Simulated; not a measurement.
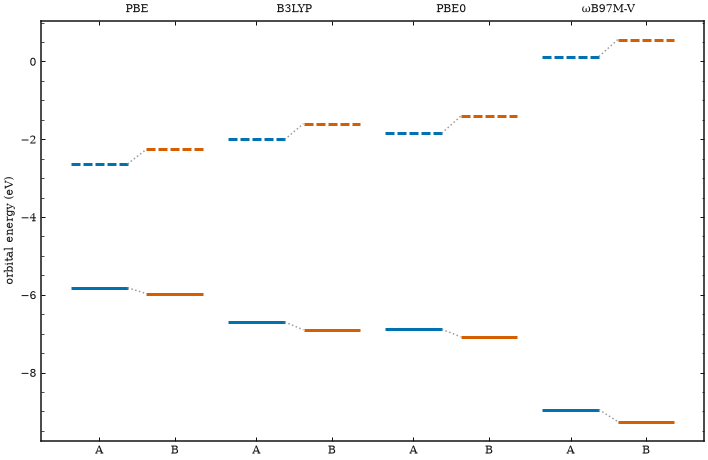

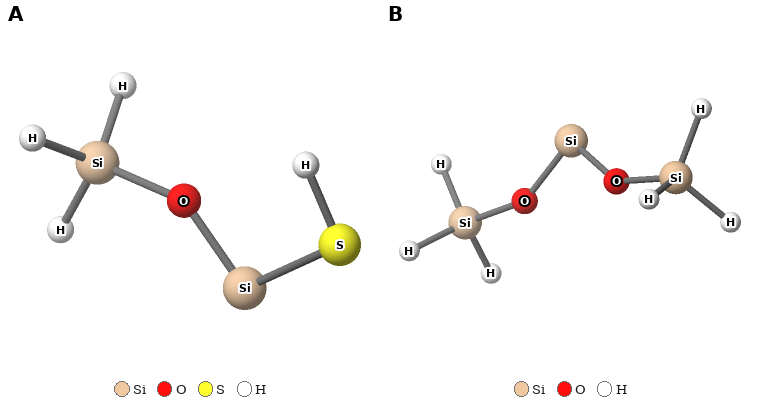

One change: A, Si₂H₄SO (SMILES [SiH3]O[Si]S), becomes B, Si₃H₆O₂ (SMILES [SiH3]O[Si]O[SiH3]). SH on Si is replaced by SiH₃O (bound through O). HOMO (solid) and LUMO (dashed) computed in def2-TZVPP at PBE0-D4/def2-TZVP geometries, both minima by their frequencies, gas phase. Empty levels above zero depend strongly on the basis.

Question: What does the change do to HOMO and LUMO?

Answer: PBE: the HOMO falls by 0.15 eV, the LUMO rises by 0.37 eV, and the separation goes from 3.18 to 3.71 eV. B3LYP: the HOMO falls by 0.21 eV, the LUMO rises by 0.41 eV, and the separation goes from 4.69 to 5.30 eV. PBE0: the HOMO falls by 0.19 eV, the LUMO rises by 0.44 eV, and the separation goes from 5.04 to 5.67 eV. ωB97M-V: the HOMO falls by 0.31 eV, the LUMO rises by 0.43 eV, and the separation goes from 9.08 to 9.82 eV.

Question: Do the functionals agree on the effect?

Answer: They agree on the direction for both levels; the HOMO shift lies between −0.31 and −0.15 eV and the LUMO shift between 0.37 and 0.44 eV, while the separations themselves differ by up to 6.1 eV between functionals.

Caveats: one conformer of each flexible molecule.
